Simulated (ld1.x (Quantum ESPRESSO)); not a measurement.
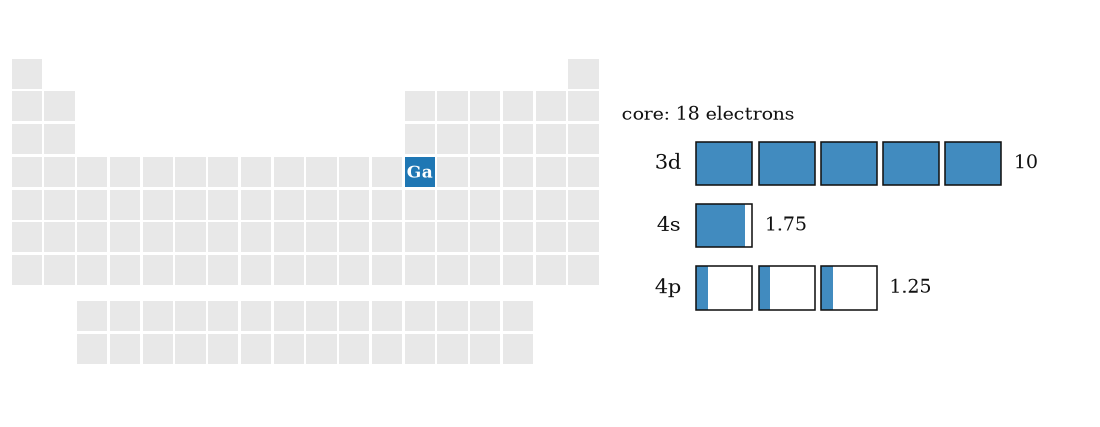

**Figure 1.** Left, the place of gallium in the periodic table; right, the valence shells of the reference configuration: a box for each of the 2l + 1 orbitals, shaded by the share of the shell that is filled, with the electron count at the right.

Pseudopotential generation, with input and output: Ga

- system: gallium (Ga, Z = 31), core [Ar], reference valence 3d10 4s1.75 4p1.25, valence charge 13.
- method: TM potential, PBE, scalar-relativistic, made with ld1.x (Quantum ESPRESSO) 7.5

### What the run reported

- outcome: ended with an error
- hardware: 1 CPU thread, shared host

### Diagnosis

The generator stopped with the message “run_pseudo: Errors in PS-KS equation”. In words: the pseudo-atom solver did not find the valence states with the expected number of nodes, which is the usual sign of a ghost state.

### Input file
```
 &input
   title='Ga', zed=31., rel=1, dft='PBE', iswitch=3,
   config='[Ar] 3d10 4s1.75 4p1.25 4f-2',
   nld=4, rlderiv=2.55, eminld=-3.0, emaxld=5.0, deld=0.02
 /
 &inputp
   pseudotype=2, tm=.true., lloc=0,
   nlcc=.false.,
   file_pseudopw='Ga.UPF', file_wfcaegen='ae.wfc', file_wfcncgen='nc.wfc', file_beta='beta', file_chi='chi'
 /
4
4P  2  1   1.25   0.00  2.15  2.15  0.0
3D  3  2  10.00   0.00  1.35  1.35  0.0
4F  4  3  -2.00   0.25  2.35  2.35  0.0
4S  1  0   1.75   0.00  1.70  1.70  0.0
 &test
   configts(1)='3d10 4s1.75 4p1.25'
 /
```

Run as:
```bash
ld1.x < Ga.in > Ga.out
```

### Output
```
     Program LD1 v.7.5
     --------------------------- All-electron run ----------------------------

     Ga
     scalar relativistic calculation

     atomic number is 31.00
     dft =PBE   lsd =0 sic =0 latt =0  beta=0.20 tr2=1.0E-14
     Exchange-correlation= PBE
                           (   1   4   3   4   0   0   0)
     mesh =1205 r(mesh) = 101.09016 a.u. xmin = -7.00 dx = 0.01250
     1 Ry =  13.60569312 eV, c = 137.03599908

     n l     nl                  e(Ry)          e(Ha)          e(eV)
     1 0     1S 1( 2.00)      -751.9260      -375.9630    -10230.4744
     2 0     2S 1( 2.00)       -92.8149       -46.4075     -1262.8116
     2 1     2P 1( 6.00)       -80.7988       -40.3994     -1099.3241
     3 0     3S 1( 2.00)       -10.9242        -5.4621      -148.6319
     3 1     3P 1( 6.00)        -7.3032        -3.6516       -99.3651
     3 2     3D 1(10.00)        -1.4440        -0.7220       -19.6471
     4 0     4S 1( 1.75)        -0.6792        -0.3396        -9.2412
     4 1     4P 1( 1.25)        -0.2046        -0.1023        -2.7832

     final scf error:  5.2E-15 reached in  28 iterations

     Etot =   -3887.761291 Ry,   -1943.880645 Ha,  -52895.687057 eV

     Ekin =    3953.856252 Ry,    1976.928126 Ha,   53794.954815 eV
     Encl =   -9367.937182 Ry,   -4683.968591 Ha, -127457.278500 eV
     Eh   =    1677.226365 Ry,     838.613183 Ha,   22819.827225 eV
     Exc  =    -150.906725 Ry,     -75.453363 Ha,   -2053.190597 eV

     normalization and overlap integrals

     s(1S/1S) =  1.000000  <r> =   0.0486  <r2> =    0.0032  r(max) =   0.0319
     s(2S/2S) =  1.000000  <r> =   0.2178  <r2> =    0.0560  r(max) =   0.1833
     s(2P/2P) =  1.000000  <r> =   0.1907  <r2> =    0.0446  r(max) =   0.1464
     s(3S/3S) =  1.000000  <r> =   0.6518  <r2> =    0.4906  r(max) =   0.5647
     s(3P/3P) =  1.000000  <r> =   0.6791  <r2> =    0.5441  r(max) =   0.5647
     s(3D/3D) =  1.000000  <r> =   0.8095  <r2> =    0.8597  r(max) =   0.5305
     s(4S/4S) =  1.000000  <r> =   2.3289  <r2> =    6.3107  r(max) =   1.8984
     s(4P/4P) =  1.000000  <r> =   3.3636  <r2> =   13.6697  r(max) =   2.5307

     ------------------------ End of All-electron run ------------------------

     --------------------- Generating NC pseudopotential ---------------------

      Generating local pot.: lloc=0, matching radius rcloc =   1.7000

      Wfc   4P  rcut= 2.151  Using Troullier-Martins method

      Wfc   3D  rcut= 1.338  Using Troullier-Martins method

      Wfc   4F  rcut= 2.377  Using Troullier-Martins method

     ------------------- End of pseudopotential generation -------------------

     --------------------------- All-electron run ----------------------------

     Ga
     scalar relativistic calculation

     atomic number is 31.00
     dft =PBE   lsd =0 sic =0 latt =0  beta=0.20 tr2=1.0E-14
     Exchange-correlation= PBE
                           (   1   4   3   4   0   0   0)
     mesh =1205 r(mesh) = 101.09016 a.u. xmin = -7.00 dx = 0.01250
     1 Ry =  13.60569312 eV, c = 137.03599908

     n l     nl                  e(Ry)          e(Ha)          e(eV)
     1 0     1S 1( 2.00)      -751.9260      -375.9630    -10230.4744
     2 0     2S 1( 2.00)       -92.8149       -46.4075     -1262.8116
     2 1     2P 1( 6.00)       -80.7988       -40.3994     -1099.3241
     3 0     3S 1( 2.00)       -10.9242        -5.4621      -148.6319
     3 1     3P 1( 6.00)        -7.3032        -3.6516       -99.3651
     3 2     3D 1(10.00)        -1.4440        -0.7220       -19.6471
     4 0     4S 1( 1.75)        -0.6792        -0.3396        -9.2412
     4 1     4P 1( 1.25)        -0.2046        -0.1023        -2.7832

     final scf error:  5.2E-15 reached in  28 iterations

     Etot =   -3887.761291 Ry,   -1943.880645 Ha,  -52895.687057 eV

     Ekin =    3953.856252 Ry,    1976.928126 Ha,   53794.954815 eV
     Encl =   -9367.937182 Ry,   -4683.968591 Ha, -127457.278500 eV
     Eh   =    1677.226365 Ry,     838.613183 Ha,   22819.827225 eV
     Exc  =    -150.906725 Ry,     -75.453363 Ha,   -2053.190597 eV

     normalization and overlap integrals

     s(1S/1S) =  1.000000  <r> =   0.0486  <r2> =    0.0032  r(max) =   0.0319
     s(2S/2S) =  1.000000  <r> =   0.2178  <r2> =    0.0560  r(max) =   0.1833
     s(2P/2P) =  1.000000  <r> =   0.1907  <r2> =    0.0446  r(max) =   0.1464
     s(3S/3S) =  1.000000  <r> =   0.6518  <r2> =    0.4906  r(max) =   0.5647
     s(3P/3P) =  1.000000  <r> =   0.6791  <r2> =    0.5441  r(max) =   0.5647
     s(3D/3D) =  1.000000  <r> =   0.8095  <r2> =    0.8597  r(max) =   0.5305
     s(4S/4S) =  1.000000  <r> =   2.3289  <r2> =    6.3107  r(max) =   1.8984
     s(4P/4P) =  1.000000  <r> =   3.3636  <r2> =   13.6697  r(max) =   2.5307

     ------------------------ End of All-electron run ------------------------

     Computing logarithmic derivative in   2.54666

 %%%%%%%%%%%%%%%%%%%%%%%%%%%%%%%%%%%%%%%%%%%%%%%%%%%%%%%%%%%%%%%%%%%%%%%%%%%%%%
     Error in routine run_pseudo (1):
     Errors in PS-KS equation
 %%%%%%%%%%%%%%%%%%%%%%%%%%%%%%%%%%%%%%%%%%%%%%%%%%%%%%%%%%%%%%%%%%%%%%%%%%%%%%

     stopping ...
```

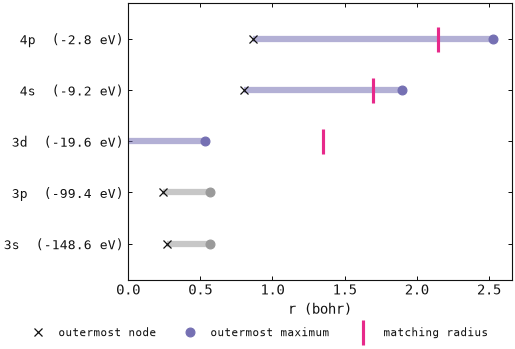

**Figure 2.** Outer shells of the all-electron reference atom: each bar runs from the outermost node (or the nucleus) to the outermost maximum of u(r); the tick is the radius chosen for the pseudo-wave. Shells without a tick have no pseudo-wave of their own. Levels, nodes and maxima are from ld1.x, scalar-relativistic.

- Radii against the shells: 3d: 1.35 bohr, outside the maximum; 4s: 1.70 bohr, between node and maximum; 4p: 2.15 bohr, between node and maximum.

Run time: the calculation behind this lasted 0.43 s of wall time on one thread (processor not recorded).
